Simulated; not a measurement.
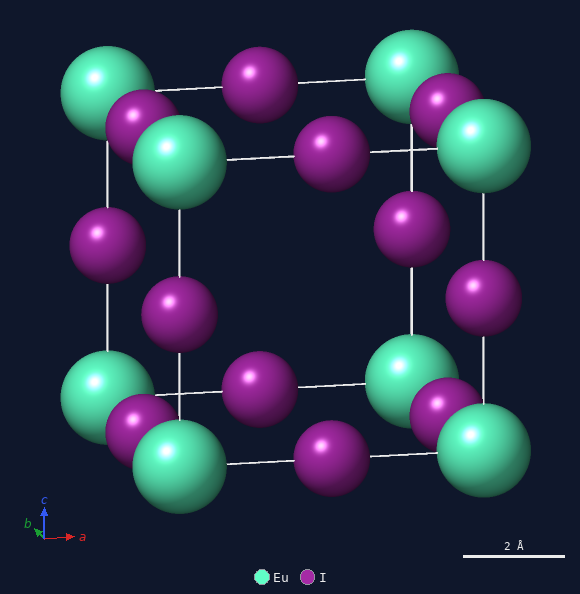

View slightly off an axis, drawn as a spheres-only model. One conventional unit cell is outlined, and atoms on its boundary appear in each equivalent place.

EuI₃, ReO₃ type, space group Pm-3m (No. 221), a = 6.247 Å, b = 6.247 Å, c = 6.247 Å, α = 90.00°, β = 90.00°, γ = 90.00°. The model was built from a structure type filled with these elements by a generator (whether the compound takes this form wasn't checked). Earlier steps of the study, as a rule a relaxation of our own, may have changed the cell and positions, so they can lie some per cent off the listed ones. A calculation with the program used it as input.

This one geometry was computed with an electronic-structure code (DFT, plane waves, PAW) at three levels of theory: PBE, LDA and PBEsol.

Q: Which level gives the highest pressure at this volume, and what does that say about its equilibrium volume?

A: Highest: PBE (0.0 GPa), which points to the largest equilibrium volume. Lowest, with the smallest volume: LDA (-1.7 GPa). Levels within 0.5 GPa of each other can't be told apart.

Q: How does the band gap change with the level of theory?

A: All levels give a metal.

Q: Collect the results in a table.

A:
| level | cutoff (eV) | k-mesh of the run's cell | gap (eV) | pressure (GPa) | absolute moment (μB/atom) |
| --- | --- | --- | --- | --- | --- |
| PBE | 420 | 6×6×6 | metal | 0.0 | 1.81 |
| LDA | 420 | 6×6×6 | metal | -1.7 | 1.80 |
| PBEsol | 420 | 6×6×6 | metal | -0.9 | 1.81 |

Gaps are taken on the k-mesh, the band path or extra points of each run.

Wall-clock times with 4 atoms in the input: PBEsol single point, 18 s; LDA single point, 23 s; PBE single point, 25 s. They ran on 2 threads of Arm Neoverse V1. Launch command: `dft run input.yaml --threads 2 --pin off --max-ram 2662MiB --backend cpu --events-out ev --progress --plain --runs-dir out`. The times give a sense of scale, and aren't a controlled comparison. The hosts were shared, so the times are rough. The program was a development build.
